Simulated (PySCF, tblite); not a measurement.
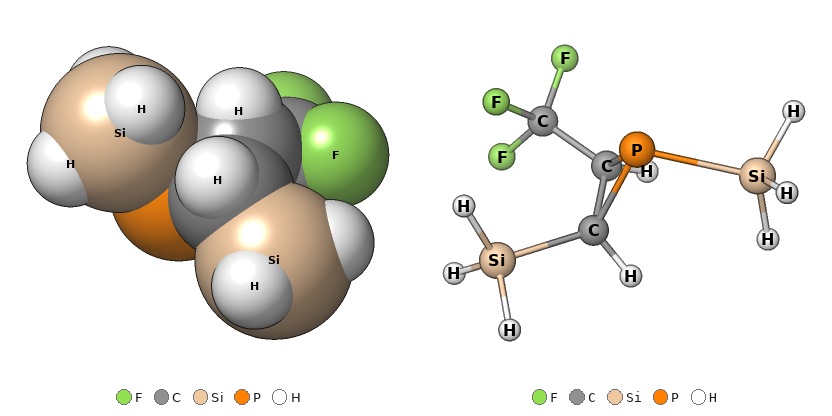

Both panels show the same species.

The geometry was computed by an optimisation with GFN2-xTB. A GFN2-xTB frequency run at this geometry shows a minimum.

Identify the structure.

The molecule is C3H8F3PSi2. SMILES: `FC(F)(F)[C@@H]1[C@H]([SiH3])P1[SiH3]`. Independent rings (smallest set): 1 of 3 members. Among its groups: C–F bond, Si–H bond. The point group is C1. Coordination, clear cases only: 1 C tetrahedral; 2 Si tetrahedral; 1 P trigonal pyramidal.

More results for the same structure follow; atom numbers are the same in all pictures, views and colours differ.

## Charges

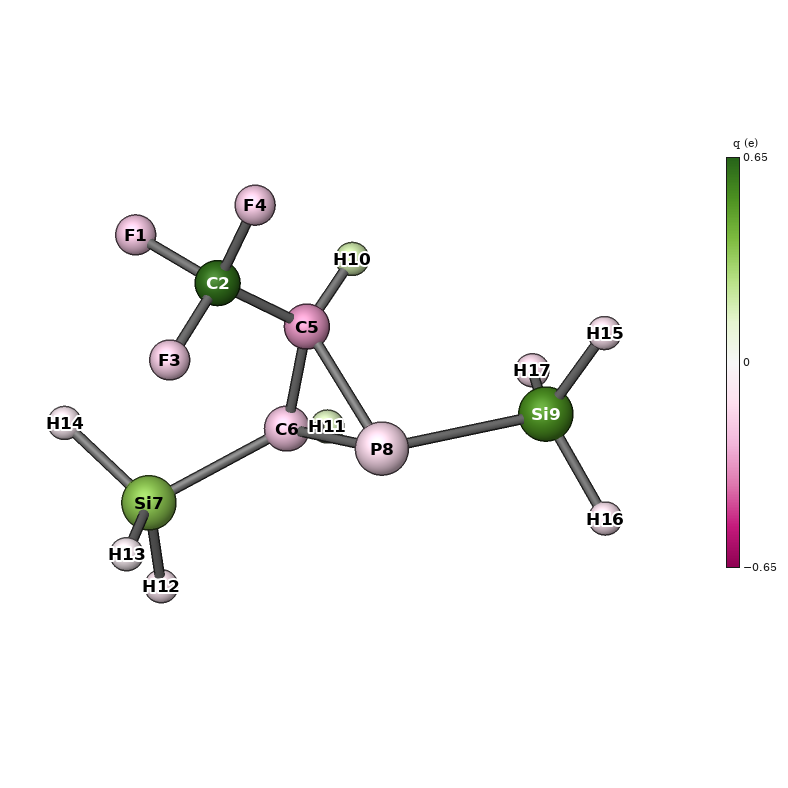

Atoms are coloured by their ESP-fitted charges. A GFN2-xTB frequency run at this geometry shows a minimum. Method: PBE0/pcSseg-1, gas phase (PySCF 2.14.0).

Give the ESP-fitted charges atom by atom.

```tsv
atom	value (e)
F1	−0.21
C2	0.61
F3	−0.18
F4	−0.19
C5	−0.32
C6	−0.21
Si7	0.36
P8	−0.15
Si9	0.53
H10	0.19
H11	0.16
H12	−0.10
H13	−0.06
H14	−0.07
H15	−0.11
H16	−0.11
H17	−0.14
```

## NMR shielding

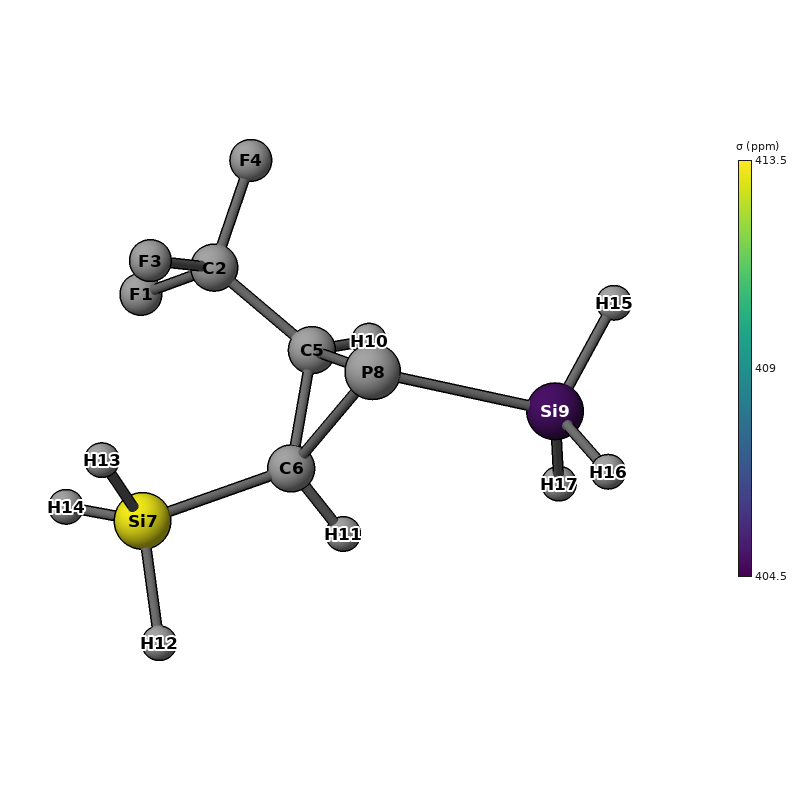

Atoms are coloured by their isotropic NMR shieldings (Si only, the others grey). A GFN2-xTB frequency run at this geometry shows a minimum. Properties computed with GIAO PBE0/pcSseg-1 NMR shielding, non-relativistic, gas phase (PySCF 2.14.0).

List the isotropic NMR shieldings of the Si atoms.

```tsv
atom	σ (ppm)
Si7	413.2
Si9	404.9
```

## Electronic properties

A GFN2-xTB frequency run at this geometry shows a minimum. Method: PBE0/pcSseg-1, gas phase (PySCF 2.14.0).

Predict the main results.

- dipole moment: 2.78 D
- HOMO energy (Kohn–Sham orbital): −7.57 eV
- LUMO energy (Kohn–Sham orbital): −0.69 eV
- HOMO–LUMO gap: 6.88 eV

## Bond orders

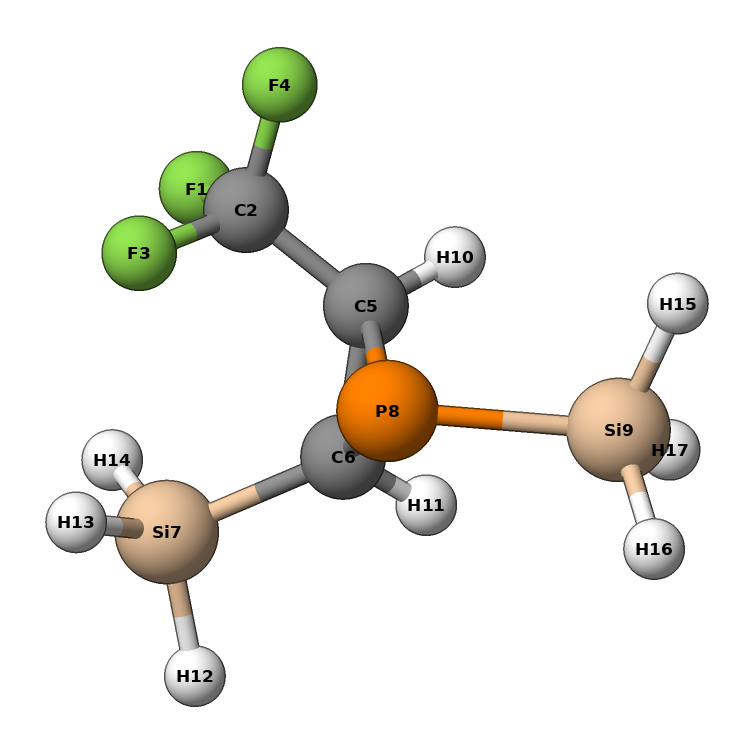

Every bond is drawn as one stick. A GFN2-xTB frequency run at this geometry shows a minimum. Level of theory: PBE0/pcSseg-1 (PySCF 2.14.0).

List the Mayer bond orders of F1–C2, C2–F3, C2–F4, C2–C5, C5–C6, C5–P8, C6–Si7, C6–P8, P8–Si9 (bonds between heavy atoms, one of each equivalent set).

```
  bond  Mayer order  length (Å)
 F1–C2         0.99       1.350
 C2–F3         0.97       1.339
 C2–F4         1.00       1.345
 C2–C5         0.99       1.491
 C5–C6         0.90       1.502
 C5–P8         0.91       1.850
C6–Si7         0.82       1.904
 C6–P8         0.90       1.861
P8–Si9         0.88       2.254
```

The geometry is semi-empirical. Around P, Si such bond lengths and angles can be off by a tenth of an ångström or more and by several degrees, and values that hang on the shape move with them.

Wall times with 17 atoms in the input: PBE0/pcSseg-1 NMR shielding in PySCF, 41 s, on one thread of Arm Neoverse V1. Each time covers all that its run computed. The hosts were shared, so the times are rough.
